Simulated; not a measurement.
# NbP: magnetic states

This session on NbP sets out to see how the held total moment moves the results.

Program: an electronic-structure code. Level of theory: DFT r2SCAN, scalar-relativistic, plane waves, PAW. These are calculated values, not measurements.

### Step 1. The starting structure

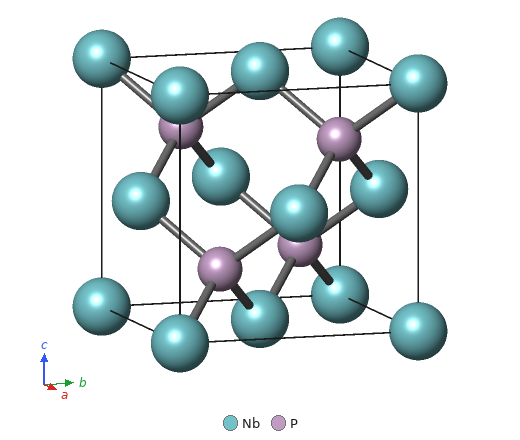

The starting structure, seen slightly off an axis (niobium teal, phosphorus pink). Atoms on the faces are drawn again on the opposite ones. The cell drawn here is the conventional one.

Structure file:

```cif
data_structure
_symmetry_space_group_name_H-M 'P 1'
_symmetry_Int_Tables_number 1
_cell_length_a 3.9388
_cell_length_b 3.9388
_cell_length_c 3.9388
_cell_angle_alpha 60.000
_cell_angle_beta 60.000
_cell_angle_gamma 60.000
_cell_volume 43.21
loop_
_atom_site_label
_atom_site_type_symbol
_atom_site_fract_x
_atom_site_fract_y
_atom_site_fract_z
_atom_site_occupancy
Nb1 Nb 0.00000 0.00000 0.00000 1
P1 P 0.25000 0.25000 0.25000 1
```

This cell was relaxed beforehand with the same method: volume 21.60 Å³/atom, gap on the mesh none (metal).

This is a hypothetical structure, made by putting the elements on a prototype's sites.

### Step 2. Held total moment: 0 μB

File input.yaml:

```yaml
crystal:
  lattice:
    - [0.0, 2.78512639, 2.78512639]
    - [2.78512639, 0.0, 2.78512639]
    - [2.78512639, 2.78512639, 0.0]
  atoms:
    - { symbol: Nb, position: [0.0, 0.0, 0.0] }
    - { symbol: P, position: [0.25, 0.25, 0.25] }
basis:
  ecutwfc: 500
kpoints:
  mp_grid: { grid: [14, 14, 14] }
hamiltonian:
  xc: r2scan
scf:
  occupations: { method: gaussian, width: 0.1 }
  lower_state_search: "off"
output:
  forces: true
  stress: true
  eigenvalues: true
magnetization:
  spin_polarized: true
  initial_magnetization: 0.0
  spin_locking: { lock_magnetization: hard }
```

Run with:

```sh
dft run input.yaml --threads 1 --pin off --max-ram 2560MiB --backend cpu --events-out ev --progress --plain --runs-dir out
```

Standard output, shortened:

```text
Warning: output.stress: scf.convergence.dr2_threshold = 1e-7 eV (the SCF's general default) is looser than the 2e-10 eV advised for a printed stress (1e-10 eV for each atom of the cell: 2). What an SCF threshold leaves in a stress goes as its square root, and in the free energy as the [...]
Warning: RAYON_NUM_THREADS=1 ignored (pool sized by the plan → 1); use --threads N
[...]
Pseudopotentials: kind: paw
Pseudopotential: Nb, paw, valence charge 13, recommended cutoff 500 eV (meta_gga), Nb.paw
Pseudopotential: P, paw, valence charge 5, recommended cutoff 500 eV (meta_gga), P.paw
Functional definition: r2SCAN
[...]
Crystal: 2 atoms, lattice volume = 43.208 Å³
Basis set: ecut = 500 eV, 1067 PW (Γ), exchange–correlation on 120×120×120 points (64 copies of the dense FFT grid, shifted against one another)
Bands: 13, of which v1, the nominal top of the filled ones, is band 9 counted from 1 (8 counted from 0)
Symmetry: 24 space group operations
Space group: F-43m (ITA 216), of the structure as read, at distance tolerance 3.5e-5 Å
k-points: 104 of 2744 (time reversal used)
[...]
SCF iter   1: F=—  HF=-5323.849615 eV  |F-HF|=—  |Δ(HF+E_count)|=         —  Δρ=3.38e-2 (↑3.38e-2 ↓3.38e-2)  dr2=3.31e0  dr2_τ=3.07e-2  dr2_m=0.00e0  M=0.000 μB ∫|m|=0.000 μB  β_m=0.30  ethr=3.10e-3  ⟨swp⟩=5.4  Hψ=8314  notcnv=0
[...]
spin=Collinear: Kerker preconditioning applied to the charge; magnetization (m = ρ↑ − ρ↓) channel mixes plain (no charge-response kernel on spin).
[...]
SCF iter   9: F=-5323.135936 eV  HF=-5323.135936 eV  |F-HF|=6.45e-9  |Δ(HF+E_count)|=   1.94e-7  Δρ=1.97e-6 (↑1.97e-6 ↓1.97e-6)  dr2=1.11e-8  dr2_τ=2.62e-11  dr2_m=0.00e0  M=0.000 μB ∫|m|=0.000 μB  ethr=5.56e-10  ⟨swp⟩=7.1  Hψ=6555  notcnv=0
[...]
SCF converged after 9 iterations
Stability checked in part: among states of this total moment the steps that led to this state did not find it unstable. No probe was made; neither looks for a lower state of another moment (fixed_total_moment; see scf.lower_state_search)
Magnetization: 0.0000 μB (9.0000 up, 9.0000 down)
Absolute magnetization: 0.0000 μB (∫|ρ↑−ρ↓|)
Spin contamination: 0.0000 ħ² per cell (⟨S²⟩ above its minimum at these occupations)
Per-site moments (μB) at R_I (Å): [(0.0, 0.9949459601773091), (0.0, 0.9949459601773091)]
Free energy (F): -5323.135936 eV
[...]
E sigma→0 (E₀):  -5323.130477 eV
Entropy (-TS):   -0.010917 eV (-5.458 meV/atom)
Fermi energy:    10.350568 (↑ 10.350568, ↓ 10.350568) eV
[...]
--- Forces (eV/Å), atoms counted from 1 ---
  atom   1  Nb     0.00000000    -0.00000000     0.00000000
  atom   2  P      0.00000000     0.00000000    -0.00000000
[...]
--- Stress (GPa, compression-positive) ---
       -0.000942      -0.000000      -0.000000
       -0.000000      -0.000942       0.000000
       -0.000000       0.000000      -0.000942
  P = ⅓ Tr σ = -0.0009 GPa (-0.009 kbar)
--- Band table (eV; the first three rows and the last of 208) ---
  k-point 0 ↑: bands = ["-46.8574", "-22.2211", "-22.2211", "-22.2211", "-1.7438", "6.2366", "6.2366", "6.2366", "10.3977", "10.3977", "13.6078", "16.2285", "16.2285"]
[...]
```

Wall time 25 s (1 thread of Intel Xeon at 2.50GHz (Skylake/Cascade Lake), shared host); peak memory 0.56 GiB.

Result: -2661.5652 eV/atom at zero smearing, pressure 0.00 GPa and no gap on the mesh. The log warns that no starting moments were given.

### Step 3. Held total moment: 0.25 μB

input.yaml: that of step 2 with these lines changed.

```diff
@@ -23,3 +23,3 @@
   spin_polarized: true
-  initial_magnetization: 0.0
+  initial_magnetization: 0.25
   spin_locking: { lock_magnetization: hard }
```

Run with:

```sh
dft run input.yaml --threads 1 --pin off --max-ram 2560MiB --backend cpu --events-out ev --progress --plain --runs-dir out
```

Standard output, shortened:

```text
Warning: This run holds its total moment fixed (magnetization.spin_locking.lock_magnetization: hard) and mixes its density by anderson or broyden (scf.mixing.algorithm, typed or taken by auto). Slabs with a fixed moment have converged under broyden above another state at the same moment, [...]
Warning: output.stress: scf.convergence.dr2_threshold = 1e-7 eV (the SCF's general default) is looser than the 2e-10 eV advised for a printed stress (1e-10 eV for each atom of the cell: 2). What an SCF threshold leaves in a stress goes as its square root, and in the free energy as the [...]
Warning: RAYON_NUM_THREADS=1 ignored (pool sized by the plan → 1); use --threads N
[...]
Pseudopotentials: kind: paw
Pseudopotential: Nb, paw, valence charge 13, recommended cutoff 500 eV (meta_gga), Nb.paw
Pseudopotential: P, paw, valence charge 5, recommended cutoff 500 eV (meta_gga), P.paw
Functional definition: r2SCAN
[...]
Crystal: 2 atoms, lattice volume = 43.208 Å³
Basis set: ecut = 500 eV, 1067 PW (Γ), exchange–correlation on 120×120×120 points (64 copies of the dense FFT grid, shifted against one another)
[...]
this state was not tested for a lower state beside it, because the mixer in use, unlike msr1, does not test its closes by its own steps (another_mixer; see scf.mixing.algorithm and scf.lower_state_search)
SCF converged after 17 iterations
Magnetization: 0.2500 μB (9.1250 up, 8.8750 down)
Absolute magnetization: 0.2725 μB (∫|ρ↑−ρ↓|, with the PAW one-centre terms)
Spin contamination: 0.0015 ħ² per cell (⟨S²⟩ above its minimum at these occupations)
Per-site moments (μB) at R_I (Å): [(0.16253793989389703, 0.9949459601773091), (-0.003958742535837652, 0.9949459601773091)]
Free energy (F): -5323.134952 eV
[...]
E sigma→0 (E₀):  -5323.129838 eV
Entropy (-TS):   -0.010229 eV (-5.114 meV/atom)
Fermi energy:    10.327303 (↑ 10.339618, ↓ 10.314988) eV
[...]
--- Forces (eV/Å), atoms counted from 1 ---
  atom   1  Nb     0.00000000    -0.00000000     0.00000000
  atom   2  P      0.00000000    -0.00000000    -0.00000000
[...]
--- Stress (GPa, compression-positive) ---
        0.124455      -0.000000      -0.000000
       -0.000000       0.124455      -0.000000
       -0.000000      -0.000000       0.124455
  P = ⅓ Tr σ = 0.1245 GPa (1.245 kbar)
--- Band table (eV; the first three rows and the last of 208) ---
  k-point 0 ↑: bands = ["-46.9380", "-22.3179", "-22.3179", "-22.3179", "-1.7497", "6.1965", "6.1965", "6.1965", "10.2571", "10.2571", "13.5918", "16.1994", "16.1994", "16.1994"]
[...]
```

Run time: 65 s. Hardware: 1 thread of Intel Xeon at 2.50GHz (Skylake/Cascade Lake), shared host; peak memory 0.6 GiB.

Read-out: -2661.5649 eV/atom at zero smearing, pressure 0.12 GPa and no gap on the mesh. Site moments in spheres: Nb +0.16 μB; cell moment 0.25 μB. The log warns that the state wasn't tested for a lower one.

### Step 4. Held total moment: 0.5 μB

input.yaml: that of step 3 with these lines changed.

```diff
@@ -23,3 +23,3 @@
   spin_polarized: true
-  initial_magnetization: 0.25
+  initial_magnetization: 0.5
   spin_locking: { lock_magnetization: hard }
```

Run with:

```sh
dft run input.yaml --threads 1 --pin off --max-ram 2560MiB --backend cpu --events-out ev --progress --plain --runs-dir out
```

Standard output, shortened:

```text
Warning: This run holds its total moment fixed (magnetization.spin_locking.lock_magnetization: hard) and mixes its density by anderson or broyden (scf.mixing.algorithm, typed or taken by auto). Slabs with a fixed moment have converged under broyden above another state at the same moment, [...]
Warning: output.stress: scf.convergence.dr2_threshold = 1e-7 eV (the SCF's general default) is looser than the 2e-10 eV advised for a printed stress (1e-10 eV for each atom of the cell: 2). What an SCF threshold leaves in a stress goes as its square root, and in the free energy as the [...]
Warning: RAYON_NUM_THREADS=1 ignored (pool sized by the plan → 1); use --threads N
[...]
Pseudopotentials: kind: paw
Pseudopotential: Nb, paw, valence charge 13, recommended cutoff 500 eV (meta_gga), Nb.paw
Pseudopotential: P, paw, valence charge 5, recommended cutoff 500 eV (meta_gga), P.paw
Functional definition: r2SCAN
[...]
Crystal: 2 atoms, lattice volume = 43.208 Å³
Basis set: ecut = 500 eV, 1067 PW (Γ), exchange–correlation on 120×120×120 points (64 copies of the dense FFT grid, shifted against one another)
[...]
this state was not tested for a lower state beside it, because the mixer in use, unlike msr1, does not test its closes by its own steps (another_mixer; see scf.mixing.algorithm and scf.lower_state_search)
SCF converged after 16 iterations
Magnetization: 0.5000 μB (9.2500 up, 8.7500 down)
Absolute magnetization: 0.5402 μB (∫|ρ↑−ρ↓|, with the PAW one-centre terms)
Spin contamination: 0.0050 ħ² per cell (⟨S²⟩ above its minimum at these occupations)
Per-site moments (μB) at R_I (Å): [(0.3199680729793828, 0.9949459601773091), (-0.00881452511418551, 0.9949459601773091)]
Free energy (F): -5323.130451 eV
[...]
E sigma→0 (E₀):  -5323.124947 eV
Entropy (-TS):   -0.011010 eV (-5.505 meV/atom)
Fermi energy:    10.307306 (↑ 10.328285, ↓ 10.286328) eV
[...]
--- Forces (eV/Å), atoms counted from 1 ---
  atom   1  Nb     0.00000000    -0.00000000     0.00000000
  atom   2  P      0.00000000    -0.00000000    -0.00000000
[...]
--- Stress (GPa, compression-positive) ---
        0.584600      -0.000000      -0.000000
       -0.000000       0.584600      -0.000000
       -0.000000      -0.000000       0.584600
  P = ⅓ Tr σ = 0.5846 GPa (5.846 kbar)
--- Band table (eV; the first three rows and the last of 208) ---
  k-point 0 ↑: bands = ["-46.9944", "-22.3917", "-22.3917", "-22.3917", "-1.7522", "6.1700", "6.1700", "6.1700", "10.1194", "10.1194", "13.5744", "16.1798", "16.1798", "16.1798"]
[...]
```

It took 73 s on 1 thread of Intel Xeon at 2.50GHz (Skylake/Cascade Lake), shared host; peak memory 0.61 GiB.

Read-out: -2661.5625 eV/atom at zero smearing, pressure 0.58 GPa and no gap on the mesh. Site moments in spheres: Nb +0.32 μB; cell moment 0.50 μB. The log warns that the state wasn't tested for a lower one.

### Step 5. Held total moment: 0.75 μB

input.yaml: that of step 4 with these lines changed.

```diff
@@ -23,3 +23,3 @@
   spin_polarized: true
-  initial_magnetization: 0.5
+  initial_magnetization: 0.75
   spin_locking: { lock_magnetization: hard }
```

Run with:

```sh
dft run input.yaml --threads 1 --pin off --max-ram 2560MiB --backend cpu --events-out ev --progress --plain --runs-dir out
```

Standard output, shortened:

```text
Warning: This run holds its total moment fixed (magnetization.spin_locking.lock_magnetization: hard) and mixes its density by anderson or broyden (scf.mixing.algorithm, typed or taken by auto). Slabs with a fixed moment have converged under broyden above another state at the same moment, [...]
Warning: output.stress: scf.convergence.dr2_threshold = 1e-7 eV (the SCF's general default) is looser than the 2e-10 eV advised for a printed stress (1e-10 eV for each atom of the cell: 2). What an SCF threshold leaves in a stress goes as its square root, and in the free energy as the [...]
Warning: RAYON_NUM_THREADS=1 ignored (pool sized by the plan → 1); use --threads N
[...]
Pseudopotentials: kind: paw
Pseudopotential: Nb, paw, valence charge 13, recommended cutoff 500 eV (meta_gga), Nb.paw
Pseudopotential: P, paw, valence charge 5, recommended cutoff 500 eV (meta_gga), P.paw
Functional definition: r2SCAN
[...]
Crystal: 2 atoms, lattice volume = 43.208 Å³
Basis set: ecut = 500 eV, 1067 PW (Γ), exchange–correlation on 120×120×120 points (64 copies of the dense FFT grid, shifted against one another)
[...]
this state was not tested for a lower state beside it, because the mixer in use, unlike msr1, does not test its closes by its own steps (another_mixer; see scf.mixing.algorithm and scf.lower_state_search)
SCF converged after 16 iterations
Magnetization: 0.7500 μB (9.3750 up, 8.6250 down)
Absolute magnetization: 0.8055 μB (∫|ρ↑−ρ↓|, with the PAW one-centre terms)
Spin contamination: 0.0093 ħ² per cell (⟨S²⟩ above its minimum at these occupations)
Per-site moments (μB) at R_I (Å): [(0.47365992807924157, 0.9949459601773091), (-0.01294230391964329, 0.9949459601773091)]
Free energy (F): -5323.123980 eV
[...]
E sigma→0 (E₀):  -5323.118840 eV
Entropy (-TS):   -0.010278 eV (-5.139 meV/atom)
Fermi energy:    10.295792 (↑ 10.329302, ↓ 10.262282) eV
[...]
--- Forces (eV/Å), atoms counted from 1 ---
  atom   1  Nb     0.00000000    -0.00000000     0.00000000
  atom   2  P      0.00000000     0.00000000     0.00000000
[...]
--- Stress (GPa, compression-positive) ---
        1.263490       0.000000      -0.000000
        0.000000       1.263490      -0.000000
       -0.000000      -0.000000       1.263490
  P = ⅓ Tr σ = 1.2635 GPa (12.635 kbar)
--- Band table (eV; the first three rows and the last of 208) ---
  k-point 0 ↑: bands = ["-47.0289", "-22.4449", "-22.4449", "-22.4449", "-1.7538", "6.1499", "6.1499", "6.1499", "9.9952", "9.9952", "13.5535", "16.1659", "16.1659", "16.1659"]
[...]
```

Wall time 69 s (1 thread of Intel Xeon at 2.50GHz (Skylake/Cascade Lake), shared host); peak memory 0.61 GiB.

This run gives -2661.5594 eV/atom at zero smearing, pressure 1.26 GPa and no gap on the mesh. Site moments in spheres: Nb +0.47 μB; cell moment 0.75 μB. The log warns that the state wasn't tested for a lower one.

### Step 6. Held total moment: 1 μB

input.yaml: that of step 5 with these lines changed.

```diff
@@ -23,3 +23,3 @@
   spin_polarized: true
-  initial_magnetization: 0.75
+  initial_magnetization: 1.0
   spin_locking: { lock_magnetization: hard }
```

Run with:

```sh
dft run input.yaml --threads 1 --pin off --max-ram 2560MiB --backend cpu --events-out ev --progress --plain --runs-dir out
```

Standard output, shortened:

```text
Warning: This run holds its total moment fixed (magnetization.spin_locking.lock_magnetization: hard) and mixes its density by anderson or broyden (scf.mixing.algorithm, typed or taken by auto). Slabs with a fixed moment have converged under broyden above another state at the same moment, [...]
Warning: output.stress: scf.convergence.dr2_threshold = 1e-7 eV (the SCF's general default) is looser than the 2e-10 eV advised for a printed stress (1e-10 eV for each atom of the cell: 2). What an SCF threshold leaves in a stress goes as its square root, and in the free energy as the [...]
Warning: RAYON_NUM_THREADS=1 ignored (pool sized by the plan → 1); use --threads N
[...]
Pseudopotentials: kind: paw
Pseudopotential: Nb, paw, valence charge 13, recommended cutoff 500 eV (meta_gga), Nb.paw
Pseudopotential: P, paw, valence charge 5, recommended cutoff 500 eV (meta_gga), P.paw
Functional definition: r2SCAN
[...]
Crystal: 2 atoms, lattice volume = 43.208 Å³
Basis set: ecut = 500 eV, 1067 PW (Γ), exchange–correlation on 120×120×120 points (64 copies of the dense FFT grid, shifted against one another)
[...]
this state was not tested for a lower state beside it, because the mixer in use, unlike msr1, does not test its closes by its own steps (another_mixer; see scf.mixing.algorithm and scf.lower_state_search)
SCF converged after 16 iterations
Magnetization: 1.0000 μB (9.5000 up, 8.5000 down)
Absolute magnetization: 1.0668 μB (∫|ρ↑−ρ↓|, with the PAW one-centre terms)
Spin contamination: 0.0130 ħ² per cell (⟨S²⟩ above its minimum at these occupations)
Per-site moments (μB) at R_I (Å): [(0.6211786889659925, 0.9949459601773091), (-0.015124569979235336, 0.9949459601773091)]
Free energy (F): -5323.110033 eV
[...]
E sigma→0 (E₀):  -5323.104555 eV
Entropy (-TS):   -0.010957 eV (-5.478 meV/atom)
Fermi energy:    10.253155 (↑ 10.335308, ↓ 10.171002) eV
[...]
--- Forces (eV/Å), atoms counted from 1 ---
  atom   1  Nb     0.00000000    -0.00000000    -0.00000000
  atom   2  P      0.00000000     0.00000000    -0.00000000
[...]
--- Stress (GPa, compression-positive) ---
        2.156027      -0.000000      -0.000000
        0.000000       2.156027      -0.000000
       -0.000000      -0.000000       2.156027
  P = ⅓ Tr σ = 2.1560 GPa (21.560 kbar)
--- Band table (eV; the first three rows and the last of 208) ---
  k-point 0 ↑: bands = ["-47.0368", "-22.4727", "-22.4727", "-22.4727", "-1.7543", "6.1354", "6.1354", "6.1354", "9.8933", "9.8933", "13.5263", "16.1586", "16.1586", "16.1586"]
[...]
```

It took 69 s on 1 thread of Intel Xeon at 2.50GHz (Skylake/Cascade Lake), shared host; peak memory 0.61 GiB.

This run gives -2661.5523 eV/atom at zero smearing, pressure 2.16 GPa and no gap on the mesh. Site moments in spheres: Nb +0.62 μB; cell moment 1.00 μB. The log warns that the state wasn't tested for a lower one.

### Step 7. Held total moment set to 1.25 μB

input.yaml: that of step 6 with these lines changed.

```diff
@@ -23,3 +23,3 @@
   spin_polarized: true
-  initial_magnetization: 1.0
+  initial_magnetization: 1.25
   spin_locking: { lock_magnetization: hard }
```

Run with:

```sh
dft run input.yaml --threads 1 --pin off --max-ram 2560MiB --backend cpu --events-out ev --progress --plain --runs-dir out
```

Standard output, shortened:

```text
Warning: This run holds its total moment fixed (magnetization.spin_locking.lock_magnetization: hard) and mixes its density by anderson or broyden (scf.mixing.algorithm, typed or taken by auto). Slabs with a fixed moment have converged under broyden above another state at the same moment, [...]
Warning: output.stress: scf.convergence.dr2_threshold = 1e-7 eV (the SCF's general default) is looser than the 2e-10 eV advised for a printed stress (1e-10 eV for each atom of the cell: 2). What an SCF threshold leaves in a stress goes as its square root, and in the free energy as the [...]
Warning: RAYON_NUM_THREADS=1 ignored (pool sized by the plan → 1); use --threads N
[...]
Pseudopotentials: kind: paw
Pseudopotential: Nb, paw, valence charge 13, recommended cutoff 500 eV (meta_gga), Nb.paw
Pseudopotential: P, paw, valence charge 5, recommended cutoff 500 eV (meta_gga), P.paw
Functional definition: r2SCAN
[...]
Crystal: 2 atoms, lattice volume = 43.208 Å³
Basis set: ecut = 500 eV, 1067 PW (Γ), exchange–correlation on 120×120×120 points (64 copies of the dense FFT grid, shifted against one another)
[...]
this state was not tested for a lower state beside it, because the mixer in use, unlike msr1, does not test its closes by its own steps (another_mixer; see scf.mixing.algorithm and scf.lower_state_search)
SCF converged after 15 iterations
Magnetization: 1.2500 μB (9.6250 up, 8.3750 down)
Absolute magnetization: 1.3270 μB (∫|ρ↑−ρ↓|, with the PAW one-centre terms)
Spin contamination: 0.0153 ħ² per cell (⟨S²⟩ above its minimum at these occupations)
Per-site moments (μB) at R_I (Å): [(0.7612609257350393, 0.9949459601773091), (-0.015537604303808817, 0.9949459601773091)]
Free energy (F): -5323.079811 eV
[...]
E sigma→0 (E₀):  -5323.073699 eV
Entropy (-TS):   -0.012223 eV (-6.111 meV/atom)
Fermi energy:    10.190088 (↑ 10.348451, ↓ 10.031725) eV
[...]
--- Forces (eV/Å), atoms counted from 1 ---
  atom   1  Nb     0.00000000    -0.00000000     0.00000000
  atom   2  P      0.00000000    -0.00000000    -0.00000000
[...]
--- Stress (GPa, compression-positive) ---
        3.246946       0.000000      -0.000000
        0.000000       3.246946       0.000000
       -0.000000       0.000000       3.246946
  P = ⅓ Tr σ = 3.2469 GPa (32.469 kbar)
--- Band table (eV; the first three rows and the last of 208) ---
  k-point 0 ↑: bands = ["-47.0189", "-22.4758", "-22.4758", "-22.4758", "-1.7518", "6.1255", "6.1255", "6.1255", "9.8187", "9.8187", "13.4891", "16.1587", "16.1587", "16.1587"]
[...]
```

It took 66 s on 1 thread of Intel Xeon at 2.50GHz (Skylake/Cascade Lake), shared host; peak memory 0.61 GiB.

Result: -2661.5368 eV/atom at zero smearing, pressure 3.25 GPa and no gap on the mesh. Site moments in spheres: Nb +0.76 μB; cell moment 1.25 μB. The log warns that the state wasn't tested for a lower one.

(Continued in part 2 of 2.)
